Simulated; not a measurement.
# AlFH6N2Si (SMILES N[SiH2][NH][AlH][F]): what the fields show

```json
{"atom": "N", "x (Å)": "-0.0055", "y (Å)": "1.7567", "z (Å)": "1.2454"}
{"atom": "Si", "x (Å)": "-0.7471", "y (Å)": "0.6238", "z (Å)": "0.1806"}
{"atom": "N", "x (Å)": "0.1892", "y (Å)": "-0.8366", "z (Å)": "0.1153"}
{"atom": "Al", "x (Å)": "0.7756", "y (Å)": "-1.8564", "z (Å)": "-1.2088"}
{"atom": "F", "x (Å)": "0.4434", "y (Å)": "-1.4238", "z (Å)": "-2.7690"}
{"atom": "H", "x (Å)": "-0.5585", "y (Å)": "2.3980", "z (Å)": "1.7791"}
{"atom": "H", "x (Å)": "0.9180", "y (Å)": "2.1111", "z (Å)": "1.0898"}
{"atom": "H", "x (Å)": "-2.1088", "y (Å)": "0.4227", "z (Å)": "0.7353"}
{"atom": "H", "x (Å)": "-0.8825", "y (Å)": "1.0719", "z (Å)": "-1.2262"}
{"atom": "H", "x (Å)": "0.4327", "y (Å)": "-1.1688", "z (Å)": "1.0355"}
{"atom": "H", "x (Å)": "1.6087", "y (Å)": "-3.1556", "z (Å)": "-0.9563"}
```

These are results of RHF/def2-SVP, not measurements.

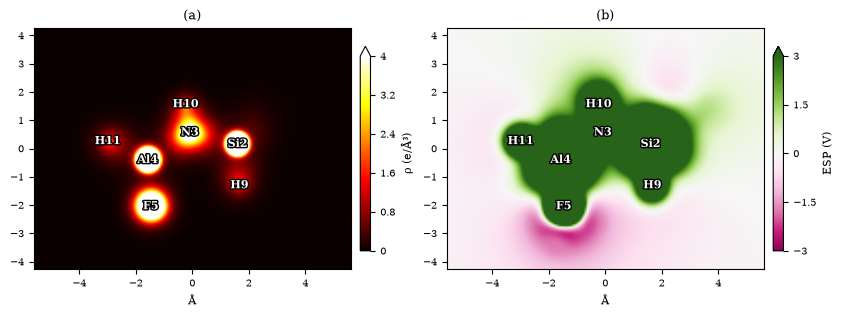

Figure 1. (a) electron density; (b) molecular electrostatic potential on the plane of atoms Si2, N3 and H10.

> What does the map show?

Atoms in the plane: Si, N, Al, F and H. Al–F (1.65 Å): the density is about 0.8 e/Å³ at the midpoint. Si–N (1.74 Å): ρ is about 1.1 e/Å³ halfway. Al–N (1.77 Å): ρ at the midpoint is about 0.85 e/Å³. N–H (1.01 Å): ρ is about 2.7 e/Å³ halfway. Si–H (1.48 Å): ρ at the midpoint is about 0.77 e/Å³. In this plane, outside the dense part of the molecule, the potential is most negative (−2.3 V) near F5.

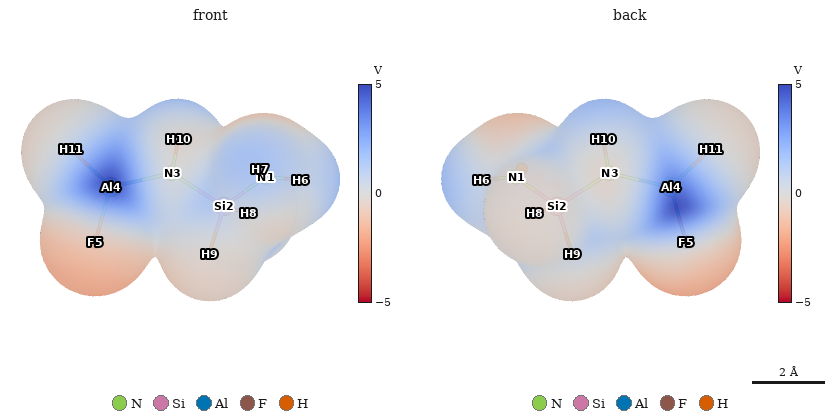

Figure 2. The electrostatic potential painted on the density surface at 0.002 e/bohr³, seen from the front and from behind; red is negative and blue positive.

> Which sites attract a positive test charge, and which a negative one?

A positive charge is drawn to the negative regions and a negative charge to the positive ones. The most negative region (about −1.8 V, or −42 kcal/mol for a unit charge) lies over F5, the most positive (about +4.7 V, or +108 kcal/mol for a unit charge) over Al4.

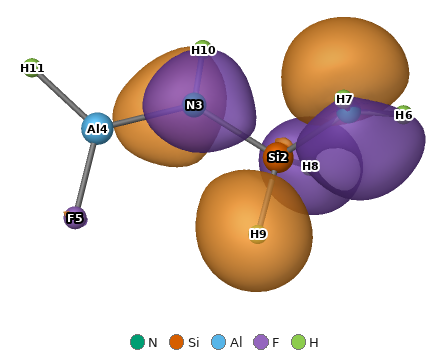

Figure 3. The HOMO at ±0.08 Å⁻³ᐟ² (orange and purple are the two phases), seen across its widest extent.

> What is the character of this orbital?

By Hirshfeld shares it lies mainly on N1 (about 40 %), N3 (about 15 %), Si2 (about 15 %) and H9 (about 10 %). Its energy is −10.72 eV.

Time and hardware: the run behind this (11 atoms in its input) needed 40 s of wall time on one thread (processor not recorded). Launch command: `dft run input.yaml --threads 1 --pin off --max-ram 2048MiB --backend cpu --events-out ev --progress --plain --runs-dir out`. The program was a development build.
